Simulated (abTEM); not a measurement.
# Rocking curve of the 110 reflection of RbBr

RbBr, cubic, space group Pm3̄m (No. 221), a = 4.195 Å. A beam of 200 keV electrons is tilted in steps through the Bragg condition of 110 (1.0 on the axis, a tilt of 4.23 mrad), in a multislice simulation (abTEM) with the atoms at rest. It is also turned 37 mrad off the zone axis [001], so that at the Bragg condition 82 % or more of the intensity stays in the row of reflections through the direct beam and 110.

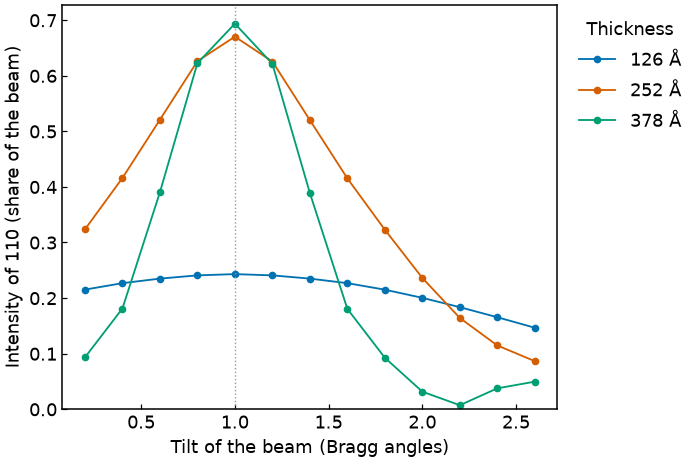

Behind 126 Å the curve is a single broad hump of 24 %. Behind 378 Å the highest value shown is 69 %, at the Bragg condition. This is not the usual form of RbBr, which has the space group Fm3̄m.

Cost of the run (abTEM, rocking curves, RbBr): 51 s of wall time on 1 thread of Intel Xeon at 2.80GHz (Skylake/Cascade Lake), shared host.
